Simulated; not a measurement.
# The 2H-NbSSe monolayer between two gates

How does the 2H-NbSSe monolayer take up charge from its gate?

Method: plane-wave DFT, PBEsol-D3(BJ), built-in PAW.

## 1. The structure

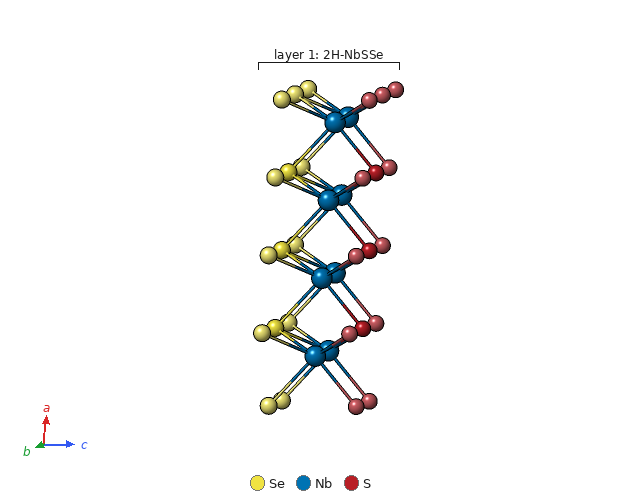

The cell as given, from the side, with the c axis across the page (selenium yellow, niobium blue, sulfur red). 3×1×1 cells are drawn. Some periodic images of atoms are drawn too.

The cell holds 3 atoms: 1 Se, 1 Nb and 1 S. Cell: a = 3.405 Å, b = 3.405 Å, c = 37.963 Å, α = 90.0°, β = 90.0°, γ = 120.0°. Vacuum lies along c.

## 2. Relaxation

The starting cell is a guess, so the in-plane lattice and the atoms are relaxed first, with the slab cut off from its images along the normal.

The input, input.yaml:

```yaml
crystal:
  lattice:
    - [3.405, 0.0, 0.0]
    - [-1.7025, 2.9488164999, 0.0]
    - [0.0, 0.0, 37.9627737689]
  atoms:
    - { symbol: Se, position: [0.3333333333, 0.6666666667, 0.4543925084] }
    - { symbol: Nb, position: [0.0, 0.0, 0.5029907233], spin: 1.0 }
    - { symbol: S, position: [0.3333333333, 0.6666666667, 0.5456074916] }
  periodic: [true, true, false]
magnetization:
  spin_polarized: true
kpoints:
  mp_grid: { grid: [12, 12, 1] }
hamiltonian:
  xc: pbesol
  dispersion: d3bj
scf:
  occupations: { method: fermi_dirac, width: 0.05 }
  convergence: { dr2_threshold: 1.0e-09 }
relax:
  f_tol: 0.004
  max_steps: 90
  cell: {}
output:
  write_potential: true
  write_density: true
  volumetric_format: npy
```

Command:

```sh
$ dft run input.yaml --threads 4 --pin off --max-ram 12288MiB --backend cpu --events-out ev --progress --plain --runs-dir out
```

Numbers of over 12 decimals in the logs are rounded to 6 here.

The program printed:

```text
Warning: relax.cell: scf.convergence.dr2_threshold = 1e-9 eV is looser than the 1.65520640717e-10 eV advised for a relaxation that steers and ends on the stress (1e-10 eV for each atom of the cell: 3, times the square of relax.cell.stress_2d_tol = 0.05 N/m over 13.5 Å (the atoms' height at the walk's start and 5 Å past either face), 3.714e-2 GPa, over a crystal's default 0.05). What an SCF threshold leaves in a stress goes as its square root, and in the free energy as the threshold itself, and one threshold admits the most on a small cell: [figures from the program's tests cut] Set scf.convergence.dr2_threshold to 1.65520640717e-10 eV or tighter. [rest of the remark cut]
Engine: dft, aarch64-unknown-linux-gnu
Pseudopotentials: kind: paw
Pseudopotential: Se, paw, valence charge 16, recommended cutoff 420 eV (normal), Se.paw
Pseudopotential: Nb, paw, valence charge 13, recommended cutoff 420 eV (normal), Nb.paw
Pseudopotential: S, paw, valence charge 6, recommended cutoff 420 eV (normal), S.paw
Functional definition: PBEsol
  exchange = pbesol_x
  correlation = pbesol_c
Crystal: 3 atoms, lattice volume = 381.174 Å³
Basis set: ecut = 420 eV, 7483 PW (Γ), exchange–correlation on 48×48×512 points (8 copies of the dense FFT grid, shifted against one another)
Bands: 22, of which v1, the nominal top of the filled ones, is band 18 counted from 1 (17 counted from 0)
Symmetry: 6 space group operations
Space group: P3m1 (ITA 156), of the structure as read, at distance tolerance 7.3e-5 Å
Magnetic group: BNS 156.49 (UNI 1279), of the structure as read, at distance tolerance 7.3e-5 Å
k-points: 19 of 144 (time reversal used)
Non-local potential: Se, projectors of the file, l = 0: 2, l = 1: 2, l = 2: 3, l = 3: 1
Non-local potential: Nb, projectors of the file, l = 0: 3, l = 1: 2, l = 2: 2, l = 3: 1
Non-local potential: S, projectors of the file, l = 0: 2, l = 1: 2, l = 2: 2
PAW form: soft (Blöchl's): semilocal exchange-correlation on the pseudo side does not see the compensation charge
PAW frozen core: Se, regenerated for the run's functional, and the local potential with it (the file was generated under x = pbe(κ = 0.804, μ = 0.219515), c = pbe(β = 0.066725))
PAW frozen core: Nb, regenerated for the run's functional, and the local potential with it (the file was generated under x = pbe(κ = 0.804, μ = 0.219515), c = pbe(β = 0.066725))
PAW frozen core: S, regenerated for the run's functional, and the local potential with it (the file was generated under x = pbe(κ = 0.804, μ = 0.219515), c = pbe(β = 0.066725))
PAW one-centre angular grid: Se, 590 points (default); XC on 64 Gauss nodes
PAW one-centre angular grid: Nb, 590 points (default); XC on 64 Gauss nodes
PAW one-centre angular grid: S, 110 points (default); XC on 64 Gauss nodes
Initial density: superposition of atomic densities (neutral atoms: chi_scale 0, normalization atom)
Starting moments: Σ|m| = 1 μB on 1 of 3 sites
Initial wavefunctions: pseudopotential atomic-orbital guess
Functional: x = pbesol(κ = 0.804, μ = 0.123457), c = pbesol(β = 0.046)
SCF iter   1: F=—  HF=-10808.444714 eV  |F-HF|=—  |Δ(HF+E_count)|=         —  Δρ=1.40e-2 (↑1.40e-2 ↓1.13e-2)  dr2=3.92e0  dr2_m=2.85e-2  M=0.732 μB ∫|m|=0.828 μB  β_m=0.30  ethr=3.10e-3  ⟨swp⟩=15.3  Hψ=6805  notcnv=0
Mixer restart at iter 1: flushing history
preconditioner: auto → LDOS  [metal: Δε(μ)=0.052 eV  Ē_g=7.958 eV  σ=0.050 eV  W_gap=0.25  n_scr=22 (ndim 8)  ℏωp=7.8 eV  f_vac=0.800  D(μ)=1.93/eV (n_scr^D=10)]
spin=Collinear: LDOS preconditioning applied to the charge; magnetization (m = ρ↑ − ρ↓) channel mixes plain (no charge-response kernel on spin).
SCF iter   2: F=—  HF=-10808.008292 eV  |F-HF|=—  |Δ(HF+E_count)|=   4.36e-1  Δρ=8.51e-3 (↑8.51e-3 ↓6.99e-3)  dr2=1.32e0  dr2_m=1.30e-2  M=0.723 μB ∫|m|=0.809 μB  β_m=0.48  ethr=3.10e-3  ⟨swp⟩=3.7  Hψ=2081  notcnv=0
SCF iter   3: F=—  HF=-10807.957296 eV  |F-HF|=—  |Δ(HF+E_count)|=   5.10e-2  Δρ=2.39e-3 (↑2.31e-3 ↓2.39e-3)  dr2=4.50e-2  dr2_m=1.92e-3  M=0.676 μB ∫|m|=0.738 μB  β_m=0.62  ethr=3.10e-3  ⟨swp⟩=3.4  Hψ=1780  notcnv=0
SCF iter   4: F=—  HF=-10807.979290 eV  |F-HF|=—  |Δ(HF+E_count)|=         —  Δρ=1.39e-3 (↑1.39e-3 ↓1.11e-3)  dr2=1.89e-3  dr2_m=5.03e-3  M=0.533 μB ∫|m|=0.562 μB  β_m=0.62  ethr=1.29e-4  ⟨swp⟩=3.3  Hψ=2011  notcnv=0
SCF iter   5: F=—  HF=-10807.980591 eV  |F-HF|=—  |Δ(HF+E_count)|=   1.30e-3  Δρ=8.11e-4 (↑8.11e-4 ↓8.06e-4)  dr2=1.31e-4  dr2_m=2.23e-3  M=0.484 μB ∫|m|=0.504 μB  β_m=0.81  ethr=5.40e-6  ⟨swp⟩=3.4  Hψ=1766  notcnv=0
SCF iter   6: F=—  HF=-10807.982771 eV  |F-HF|=—  |Δ(HF+E_count)|=   2.18e-3  Δρ=3.80e-4 (↑3.47e-4 ↓3.80e-4)  dr2=1.82e-4  dr2_m=4.34e-4  M=0.368 μB ∫|m|=0.378 μB  β_m=0.88  ethr=3.74e-7  ⟨swp⟩=4.4  Hψ=2233  notcnv=0
SCF iter   7: F=—  HF=-10807.983698 eV  |F-HF|=—  |Δ(HF+E_count)|=   9.28e-4  Δρ=2.60e-4 (↑2.31e-4 ↓2.60e-4)  dr2=1.04e-4  dr2_m=2.00e-4  M=0.286 μB ∫|m|=0.292 μB  β_m=0.94  ethr=3.74e-7  ⟨swp⟩=3.4  Hψ=1904  notcnv=0
SCF iter   8: F=—  HF=-10807.984509 eV  |F-HF|=—  |Δ(HF+E_count)|=   8.11e-4  Δρ=1.53e-4 (↑1.53e-4 ↓1.36e-4)  dr2=8.08e-5  dr2_m=6.53e-5  M=0.164 μB ∫|m|=0.167 μB  β_m=0.97  ethr=2.96e-7  ⟨swp⟩=4.1  Hψ=2140  notcnv=0
SCF iter   9: F=—  HF=-10807.984843 eV  |F-HF|=—  |Δ(HF+E_count)|=   3.34e-4  Δρ=6.26e-5 (↑6.26e-5 ↓6.10e-5)  dr2=1.06e-5  dr2_m=1.08e-5  M=0.052 μB ∫|m|=0.053 μB  β_m=0.99  ethr=2.31e-7  ⟨swp⟩=4.0  Hψ=2047  notcnv=0
SCF iter  10: F=—  HF=-10807.984893 eV  |F-HF|=—  |Δ(HF+E_count)|=   5.02e-5  Δρ=1.42e-5 (↑1.42e-5 ↓1.22e-5)  dr2=2.24e-6  dr2_m=2.29e-7  M=0.000 μB ∫|m|=0.001 μB  β_m=0.98  ethr=3.04e-8  ⟨swp⟩=4.7  Hψ=2279  notcnv=0
SCF iter  11: F=—  HF=-10807.984895 eV  |F-HF|=—  |Δ(HF+E_count)|=   1.88e-6  Δρ=5.55e-6 (↑5.54e-6 ↓5.55e-6)  dr2=3.19e-7  dr2_m=2.40e-8  M=0.003 μB ∫|m|=0.003 μB  β_m=0.85  ethr=6.39e-9  ⟨swp⟩=3.0  Hψ=1819  notcnv=0
SCF iter  12: F=—  HF=-10807.984895 eV  |F-HF|=—  |Δ(HF+E_count)|=   1.01e-7  Δρ=2.25e-6 (↑2.25e-6 ↓2.03e-6)  dr2=3.45e-8  dr2_m=8.14e-9  M=0.001 μB ∫|m|=0.002 μB  β_m=0.78  ethr=9.11e-10  ⟨swp⟩=3.4  Hψ=1940  notcnv=0
SCF iter  13: F=—  HF=-10807.984895 eV  |F-HF|=—  |Δ(HF+E_count)|=   1.67e-7  Δρ=1.04e-6 (↑1.03e-6 ↓1.04e-6)  dr2=4.51e-9  dr2_m=2.87e-9  M=0.001 μB ∫|m|=0.001 μB  β_m=0.83  ethr=9.85e-11  ⟨swp⟩=3.5  Hψ=1908  notcnv=0
SCF iter  14: F=—  HF=-10807.984895 eV  |F-HF|=—  |Δ(HF+E_count)|=   4.85e-8  Δρ=2.13e-7 (↑2.13e-7 ↓2.05e-7)  dr2=1.16e-9  dr2_m=1.64e-11  M=0.000 μB ∫|m|=0.000 μB  β_m=0.92  ethr=1.29e-11  ⟨swp⟩=4.4  Hψ=2207  notcnv=0
[...]
the starting moments were not kept: the SCF closed with an absolute magnetisation of 1.3e-6 μB, where they sum to 1 μB in size (1 site). That is at most 0.1 of that sum. Measured as dr2_m measures the in/out step, that magnetisation stands 1.9e-13 eV from none, at or under the dr2_threshold of 1.0e-9 eV: it is no larger than a step whose dr2_m would equal this threshold.
SCF 3 converged in 11 iterations: F = -10808.289268 eV  dr2 = 2.66e-10
relax step   3: F+E_penalty+E_count = -10808.28926836 eV  Δ(F+E_penalty+E_count) = -7.627e-2 eV  max|allowed force component| = 2.074e-1 eV/Å  Δτ_max = 0.0855 Å  P = -0.575 N/m  Ω = 366.948 Å³  energy of the carried Pulay correction = +1.920e-4 eV  fix = [c, alpha, beta]  reactions: c -0.000 N/m  (11 SCF iters, accepted)
[...]
relax step   4: F+E_penalty+E_count = -10808.29132534 eV  Δ(F+E_penalty+E_count) = -2.057e-3 eV  max|allowed force component| = 4.019e-2 eV/Å  Δτ_max = 0.0071 Å  P = +0.003 N/m  Ω = 365.316 Å³  energy of the carried Pulay correction = +2.144e-4 eV  fix = [c, alpha, beta]  reactions: c +0.000 N/m  (10 SCF iters, accepted)
[...]
relax step   5: F+E_penalty+E_count = -10808.29138381 eV  Δ(F+E_penalty+E_count) = -5.848e-5 eV  max|allowed force component| = 9.945e-3 eV/Å  Δτ_max = 0.0018 Å  P = +0.012 N/m  Ω = 365.462 Å³  energy of the carried Pulay correction = +2.124e-4 eV  fix = [c, alpha, beta]  reactions: c +0.000 N/m  (7 SCF iters, accepted)
[...]
relax step   6: F+E_penalty+E_count = -10808.29138609 eV  Δ(F+E_penalty+E_count) = -2.278e-6 eV  max|allowed force component| = 1.034e-3 eV/Å  Δτ_max = 0.0003 Å  P = +0.002 N/m  Ω = 365.508 Å³  energy of the carried Pulay correction = +2.118e-4 eV  fix = [c, alpha, beta]  reactions: c +0.000 N/m  (6 SCF iters, accepted)
Initial wavefunctions: pseudopotential atomic-orbital guess (no wavefunctions were taken with the density)
iter 1 solved again at ethr=1.52e-7 eV; its pass at ethr=3.10e-3 eV (dr2=5.31e-5 eV) is discarded
SCF iter   1: F=—  HF=-10808.291152 eV  |F-HF|=—  |Δ(HF+E_count)|=         —  Δρ=7.44e-6 (↑7.44e-6 ↓7.44e-6)  dr2=1.25e-7  dr2_m=3.49e-11  M=-0.000 μB ∫|m|=0.000 μB  β_m=0.65  ethr=1.52e-7  ⟨swp⟩=6.7  Hψ=11128  notcnv=0
preconditioner: auto → LDOS  [metal: Δε(μ)=0.079 eV  Ē_g=8.088 eV  σ=0.050 eV  W_gap=0.37  n_scr=18 (ndim 8)  ℏωp=8.0 eV  f_vac=0.811  D(μ)=2.79/eV (n_scr^D=14)]
spin=Collinear: LDOS preconditioning applied to the charge; magnetization (m = ρ↑ − ρ↓) channel mixes plain (no charge-response kernel on spin).
SCF iter   2: F=—  HF=-10808.291153 eV  |F-HF|=—  |Δ(HF+E_count)|=   8.26e-7  Δρ=2.70e-6 (↑2.70e-6 ↓2.69e-6)  dr2=2.94e-8  dr2_m=2.05e-11  M=-0.000 μB ∫|m|=0.000 μB  β_m=0.50  ethr=3.58e-10  ⟨swp⟩=3.9  Hψ=2188  notcnv=0
SCF iter   3: F=—  HF=-10808.291153 eV  |F-HF|=—  |Δ(HF+E_count)|=   2.00e-8  Δρ=1.28e-6 (↑1.28e-6 ↓1.27e-6)  dr2=3.22e-9  dr2_m=1.60e-11  M=-0.000 μB ∫|m|=0.000 μB  β_m=0.61  ethr=8.39e-11  ⟨swp⟩=2.8  Hψ=1634  notcnv=0
SCF iter   4: F=-10808.291153 eV  HF=-10808.291153 eV  |F-HF|=2.33e-9  |Δ(HF+E_count)|=   1.20e-8  Δρ=2.17e-7 (↑2.17e-7 ↓1.90e-7)  dr2=5.45e-10  dr2_m=5.71e-12  M=-0.000 μB ∫|m|=0.000 μB  ethr=2.86e-12  ⟨swp⟩=13.5  Hψ=7498  notcnv=0
the starting moments were not kept: the SCF closed with an absolute magnetisation of 2.7e-5 μB, where they sum to 1 μB in size (1 site). That is at most 0.1 of that sum. Measured as dr2_m measures the in/out step, that magnetisation stands 1.0e-10 eV from none, at or under the dr2_threshold of 1.0e-9 eV: it is no larger than a step whose dr2_m would equal this threshold.
SCF 7 converged in 4 iterations: F = -10808.291153 eV  dr2 = 5.45e-10
relax step   7: F+E_penalty+E_count = -10808.29115269 eV  Δ(F+E_penalty+E_count) = +2.334e-4 eV  max|allowed force component| = 9.515e-4 eV/Å  Δτ_max = 0.0000 Å  P = +0.003 N/m  Ω = 365.508 Å³  fix = [c, alpha, beta]  reactions: c +0.000 N/m  stress off target by 3.39e-3 N/m on what of the cell is left free  SCF on the basis re-selected at this cell (its energy is not comparable with the rows above)  (4 SCF iters)
basis re-selected at this cell: Δ(F+E_penalty+E_count) = +2.334e-4 eV, ΔP = +0.001 N/m vs the last step (what re-selecting the basis moved, of the pressure what is left beyond the Pulay correction that the steps carried, after the strain that the cell walked since its last selection, with what the two solves' SCF thresholds leave and, on support functions, any second-order correction that the steps lacked; it is no m [...]
WARN: The input density's exchange-correlation potential varies sharply where the density is thin. Do not read a vacuum level from v_tot or v_xc, or from such a field of the output density. On a cell that repeats whose density bears no net charge and no dipole along the vacuum's axis use v_es (v_loc + v_h of the components); under efield.dipole_correction with no amplitude use v_es + v_field, which holds any external [...]
SCF converged after 4 iterations
Magnetization: -0.0000 μB (17.5000 up, 17.5000 down)
Absolute magnetization: 0.0000 μB (∫|ρ↑−ρ↓|, with the PAW one-centre terms)
Spin contamination: 0.0000 ħ² per cell (⟨S²⟩ above its minimum at these occupations)
Per-site moments (μB) at R_I (Å): [(-6.645726009308871e-7, 1.067259), (-1.264178890658297e-5, 1.008109), (-1.6762356647746452e-6, 1.008109)]
Free energy (F): -10808.291153 eV
Harris-Foulkes:  -10808.291153 eV  (|F-HF|=2.33e-9)
Internal energy: -10808.268205 eV  (E = F + TS)
E sigma→0 (E₀):  -10808.279679 eV
Entropy (-TS):   -0.022948 eV (-7.649 meV/atom)
Fermi energy:    -5.739054 eV
--- Per-component energies (eV) ---
  E_band       = -1049.243549
  E_kinetic    = 621.571431
  E_local      = -95231.684298  (includes V_loc(G=0)·N_el)
  E_nonlocal   = -443.594516
  E_hartree    = 47149.361841
  E_xc         = -374.794409
  E_vxc        = -399.032693  (∫ρ·V_xc dr)
  E_paw        = -5469.335174  (= ΣΔE_a)
  E_vpaw       = 104.775794  (= ΣTr[D̂ρ^β])
  E_aug_tail   = -0.000580  (compensation charges beyond the density's cutoff)
  E_ewald      = 42939.741406
  E_disp       = -0.793015  (pairwise vdW)
  E_core_change = 1.259109  (= ΣΔE_core)
  E_smearing   = -0.022948  (= −TS)
  E_closure    = 0.000000  (closes the sum)
  Σ components = -10808.291153   (vs F -10808.291153, Δ=0.00e0)
--- Forces (eV/Å), atoms counted from 1 ---
  atom   1  Se     0.00000000    -0.00000000     0.00095107
  atom   2  Nb     0.00000000    -0.00000000    -0.00067940
  atom   3  S      0.00000000    -0.00000000    -0.00027297
  max |Σ_I F_I| component: 1.29e-6 eV/Å
--- 2D stress c σ (N/m, compression-positive) ---
        0.003387       0.000000       0.000000
        0.000000       0.003387       0.000000
        0.000000       0.000000       0.000000
  P = ½ c Tr σ = 0.0034 N/m
--- Band table (eV; the first three rows and the last of 38) ---
  k-point 0 ↑: bands = [... 14 lower, -7.3264, -6.5125, -6.5125, -5.0011, -2.5848, -2.5848, -2.3642, -2.3642]
  k-point 1 ↑: bands = [... 14 lower, -7.4912, -6.6374, -6.5197, -5.0683, -2.7717, -2.5951, -2.4764, -2.3878]
  k-point 2 ↑: bands = [... 14 lower, -7.8862, -6.8497, -6.6403, -5.3499, -3.1453, -2.6997, -2.6255, -1.9595]
  k-point 18 ↓: bands = [... 14 lower, -8.9757, -8.3126, -7.4660, -5.2020, -3.5229, -2.1056, -1.6438, -0.4886]
  the weakly bound empty levels are not read free of the cell's end (no_gap_told)
--- Relaxed structure (6 steps of the walk, 6 accepted, 1 SCFs on fresh bases) ---
  F+E_penalty+E_count = -10808.29115269 eV   max|allowed force component| = 9.515e-4 eV/Å   (the final SCF, on the basis selected at the relaxed cell)
  cell:  # Å, volume = 365.5080 Å³
    - [3.334296, -5.233148117520315e-18, 0]
    - [-1.667148, 2.887585, 0]
    - [0, 0, 37.9627737689]
  atoms:
    - { symbol: Se, position: [0.333333, 0.666667, 0.457420] }
    - { symbol: Nb, position: [0, -3.700743415524895e-17, 0.502956] }
    - { symbol: S, position: [0.333333, 0.666667, 0.542615] }
```

Wall time 63 s (4 threads of Arm Neoverse V1, shared host); peak memory 0.82 GiB.

Step by step:

```tsv
step	energy less that of the first step (eV)	largest force component (eV/Å)	volume (Å³)
1	0.0000	1.8509	381.17
2	-0.2281	1.3162	376.40
3	-0.3044	0.2074	366.95
4	-0.3064	0.0402	365.32
5	-0.3065	0.0099	365.46
6	-0.3065	0.0010	365.51
7*	-0.3063	0.0010	365.51
```

Relaxation steps marked * repeat the geometry before them on a plane-wave basis chosen anew for their cell, so energy and pressure can jump there.

The run keeps the 6 symmetry operations that it works with, so distortions that break them were not tested.

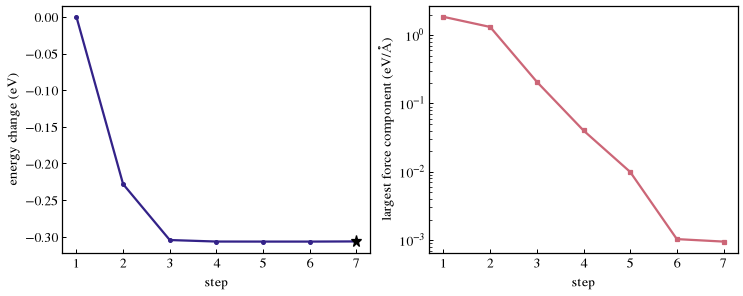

Energy and largest force along the relaxation. Stars mark steps on a basis chosen anew.

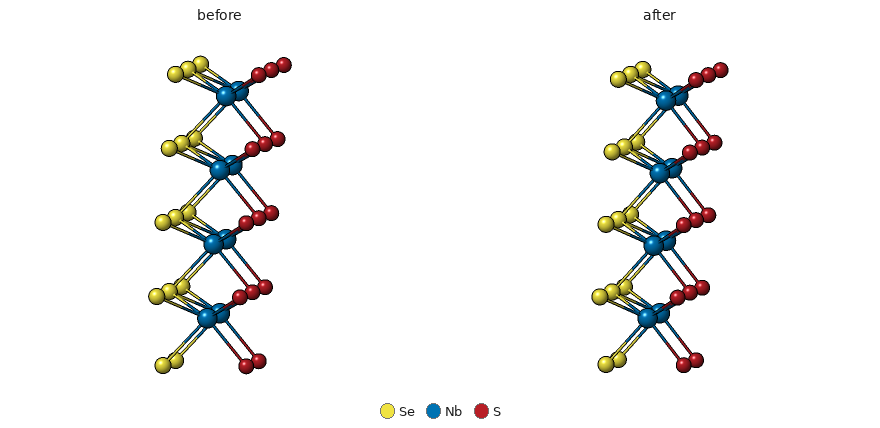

The structure before and after the relaxation, drawn at the same scale.

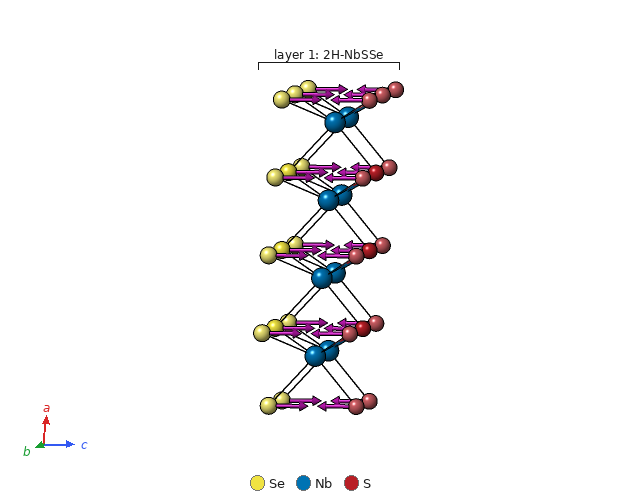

Displacements in the relaxation, exaggerated, measured against the changing cell; the longest in the cell stands for 0.11 Å. 3×1×1 cells are drawn. Some periodic images of atoms are drawn too.

```tsv
cell as run	before	after	change
a (Å)	3.405	3.334	-2.1 %
b (Å)	3.405	3.334	-2.1 %
```

The atoms that moved most (Å, along periodic axes as changes of fractional coordinates times the final cell, across vacuum about the mean position):

```tsv
atom	dx	dy	dz	length
Se1	0.000	0.000	0.115	0.115
S3	0.000	0.000	-0.114	0.114
```

The relaxed structure:

```cif
data_structure
_symmetry_space_group_name_H-M 'P 1'
_symmetry_Int_Tables_number 1
_cell_length_a 3.3343
_cell_length_b 3.3343
_cell_length_c 37.9628
_cell_angle_alpha 90.000
_cell_angle_beta 90.000
_cell_angle_gamma 120.000
_cell_volume 365.51
loop_
_atom_site_label
_atom_site_type_symbol
_atom_site_fract_x
_atom_site_fract_y
_atom_site_fract_z
_atom_site_occupancy
Se1 Se 0.33333 0.66667 0.45742 1
Nb2 Nb 0.00000 0.00000 0.50296 1
S3 S 0.33333 0.66667 0.54262 1
```

This step gave:

| Quantity | Value |
| --- | --- |
| energy at zero smearing | -10808.2797 eV |

The lattice constant a goes from 3.405 to 3.334 Å.

(Part 1 of 3 ends here.)

[Logs are printed without paths, hosts, clocks, repeated set-up lines and the standing remarks that a program may print on its own settings, such as how far it seeks lower states.]

[Hosts, paths, dates, database ids (printed as entryN), source tags and the programs' standing remarks are cut or masked in the printed files.]

[Maps of the electrostatic potential energy from the program leave out the sawtooth potential of an applied field or a dipole correction, so their vacuum need not be flat; planar profiles and work functions include it.]
